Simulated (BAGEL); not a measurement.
# C2Si: HF/STO-3G (density fitting with qzvpp-jkfit)

What is the vertical singlet–triplet gap of C2Si at HF/STO-3G (density fitting with qzvpp-jkfit)? 

The calculation is run with BAGEL 1.2.2.

**1. The molecule**

C2Si: 3 atoms, total charge 0, spin state singlet. Geometry: relaxed at GFN2-xTB.

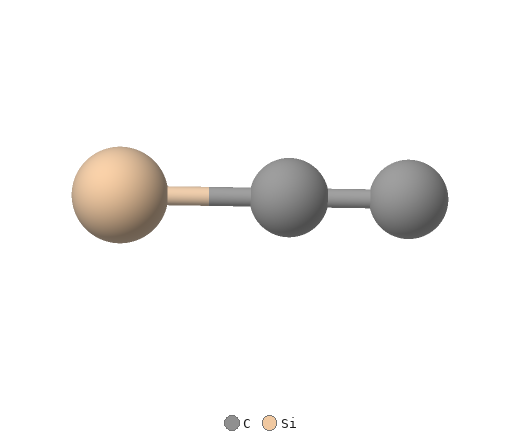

The structure, seen from a chosen angle (carbon grey, silicon light orange).

**2. The energy at HF/STO-3G (density fitting with qzvpp-jkfit)**

input.json reads:

```json
{ "bagel": [

{
  "title": "molecule",
  "basis": "sto-3g",
  "df_basis": "qzvpp-jkfit",
  "angstrom": true,
  "geometry": [
    { "atom": "C", "xyz": [      -1.111830,       0.737510,      -0.522770 ] },
    { "atom": "C", "xyz": [      -0.135170,       0.089220,      -0.063600 ] },
    { "atom": "Si", "xyz": [       1.247000,      -0.826740,       0.586370 ] }
  ]
},

{ "title": "hf" },

{ "title": "print", "file": "orbitals.molden", "orbitals": true }

]}
```

On the command line:

```bash
BAGEL_NUM_THREADS=1 BAGEL input.json > input.out
```

The log of the run:

```text
* using 1 threads per process

  ===============================================================
  ===============================================================

  *** Geometry ***

  { "atom" : "C", "xyz" : [     -2.101054,      1.393692,     -0.987892 ] },
  { "atom" : "C", "xyz" : [     -0.255434,      0.168601,     -0.120187 ] },
  { "atom" : "Si", "xyz" : [      2.356488,     -1.562312,      1.108079 ] },

  Number of auxiliary basis functions:      278

  Since a DF basis is specified, we compute 2- and 3-index integrals:
    o Being stored without compression. Storage requirement is 0.001 GB

  Number of basis functions:       19
  Number of electrons      :       26

    * METHOD: MOLECULE                             0.03

  *** RHF ***

  === Nuclear Repulsion ===
    54.7130620633

      * DIIS with orbital gradients will be used.

  === RHF iteration (sto-3g) ===
      0       -360.04543398          0.02996120           0.00
      1       -360.06301804          0.03400848           0.00
      2       -360.17054953          0.00319033           0.00
      3       -360.17231661          0.00210075           0.00
      4       -360.17287176          0.00031068           0.00
      5       -360.17289411          0.00007631           0.00
      6       -360.17289558          0.00001078           0.00
      7       -360.17289562          0.00000387           0.00
      8       -360.17289563          0.00000021           0.00
      9       -360.17289563          0.00000007           0.00
     10       -360.17289563          0.00000002           0.00
     11       -360.17289563          0.00000001           0.00
    * SCF iteration converged.

    * Permanent dipole moment:
           (   -1.673203,     1.109386,    -0.786773) a.u.

    * METHOD: HF                                   0.04

    * METHOD: PRINT                                0.00

  ===============================================================
```

Wall time 0.27 s (1 thread of Intel Xeon 6975P-C (Granite Rapids), shared host).

**3. The triplet, same level**

input.json reads:

```json
{ "bagel" : [

{
  "title" : "molecule",
  "basis" : "sto-3g",
  "df_basis" : "qzvpp-jkfit",
  "angstrom" : true,
  "geometry" : [
    { "atom" : "C", "xyz" : [   -1.111830,    0.737510,   -0.522770 ] },
    { "atom" : "C", "xyz" : [   -0.135170,    0.089220,   -0.063600 ] },
    { "atom" : "Si", "xyz" : [    1.247000,   -0.826740,    0.586370 ] }
  ]
},
{
  "title" : "uhf",
  "nopen" : 2
},
{
  "title" : "print",
  "file" : "orbitals.molden",
  "orbitals" : true
}

]}
```

On the command line:

```bash
BAGEL_NUM_THREADS=1 BAGEL input.json > input.out
```

The log of the run:

```text
* using 1 threads per process

  ===============================================================
  ===============================================================

  *** Geometry ***

  { "atom" : "C", "xyz" : [     -2.101054,      1.393692,     -0.987892 ] },
  { "atom" : "C", "xyz" : [     -0.255434,      0.168601,     -0.120187 ] },
  { "atom" : "Si", "xyz" : [      2.356488,     -1.562312,      1.108079 ] },

  Number of auxiliary basis functions:      278

  Since a DF basis is specified, we compute 2- and 3-index integrals:
    o Being stored without compression. Storage requirement is 0.001 GB

  Number of basis functions:       19
  Number of electrons      :       26

    * METHOD: MOLECULE                             0.03

  *** Open-shell HF ***

  === Nuclear Repulsion ===
    54.7130620633

      * DIIS with orbital gradients will be used.

  === UHF iteration (sto-3g) ===
      0       -359.99264351          0.04300067           0.00
      1       -360.02986597          0.05615263           0.00
      2       -360.03855212          0.05886633           0.00
      3       -360.13025756          0.01153247           0.00
      4       -360.14481315          0.00844870           0.00
      5       -360.16005701          0.00431088           0.00
      6       -360.16828445          0.00319003           0.00
      7       -360.17770636          0.00125425           0.00
      8       -360.18041904          0.00135928           0.00
      9       -360.18382433          0.00067665           0.00
     10       -360.18397327          0.00017060           0.00
     11       -360.18401493          0.00006508           0.00
     12       -360.18401836          0.00001847           0.00
     13       -360.18401870          0.00000552           0.00
     14       -360.18401876          0.00000194           0.00
     15       -360.18401877          0.00000070           0.00
     16       -360.18401877          0.00000027           0.00
     17       -360.18401877          0.00000010           0.00
     18       -360.18401877          0.00000004           0.00
     19       -360.18401877          0.00000002           0.00
     20       -360.18401877          0.00000001           0.00
     21       -360.18401877          0.00000001           0.00
     22       -360.18401877          0.00000001           0.00
    * SCF iteration converged.

    * S^2 (UHF) is 2.6956

    * Permanent dipole moment:
           (   -0.159039,     0.105280,    -0.074800) a.u.

    * METHOD: UHF                                  0.09

    * METHOD: PRINT                                0.00

  ===============================================================
```

Wall time 0.26 s (1 thread of Intel Xeon 6975P-C (Granite Rapids), shared host).

**4. Outcome**

Level: HF/STO-3G (density fitting with qzvpp-jkfit).

```
                                        quantity          value
                           singlet: total energy  -360.17290 Eh
                          singlet: dipole moment         5.48 D
                            singlet: HOMO energy       -6.69 eV
                            singlet: LUMO energy        4.37 eV
                          singlet: HOMO–LUMO gap       11.06 eV
                           triplet: total energy  -360.18402 Eh
                          triplet: dipole moment         0.52 D
                                   triplet: ⟨S²⟩          2.696
vertical energy of the triplet above the singlet      -0.303 eV
```

**Reading.** At this shape the triplet lies 0.30 eV (7.0 kcal/mol) below the singlet. In a minimal basis such a difference can be off by several eV, whatever the method. ⟨S²⟩ (triplet) is 2.70 where a pure triplet has 2.00: the reference is spin-contaminated.
